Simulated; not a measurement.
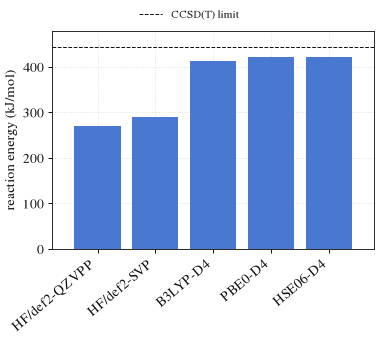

Electronic reaction energy of C₃H₈AlFO (CC(C)[O][AlH][F]) → C₃H₇ (C[CH]C) [doublet] + AlHOF ([O][AlH][F]) [doublet] (SMILES in brackets) at several levels (functionals in def2-TZVPP unless a basis is named), isolated molecules at PBE0-D4 triple-zeta geometries, minima by their frequencies, no zero-point or thermal terms. The line is frozen-core CCSD(T) at the basis limit (MP2 extrapolated from triple and quadruple zeta, plus CCSD(T) less MP2 in a smaller set). The distance of HF/def2-SVP to the limit includes basis error. The limit lies 11.8 kJ/mol from CCSD(T)/def2-TZVPP, so the line itself is uncertain by a part of that.

> What range do the values span, the line included?

From 270.1 kJ/mol (HF/def2-QZVPP) to 443.4 kJ/mol (CCSD(T) limit).

> Which level comes closest to the line (CCSD(T) limit), and which misses most?

Closest HSE06-D4 (421.0 kJ/mol), against 443.4 kJ/mol; farthest HF/def2-QZVPP (270.1 kJ/mol).

Known limits of this run: one conformer of each flexible molecule.
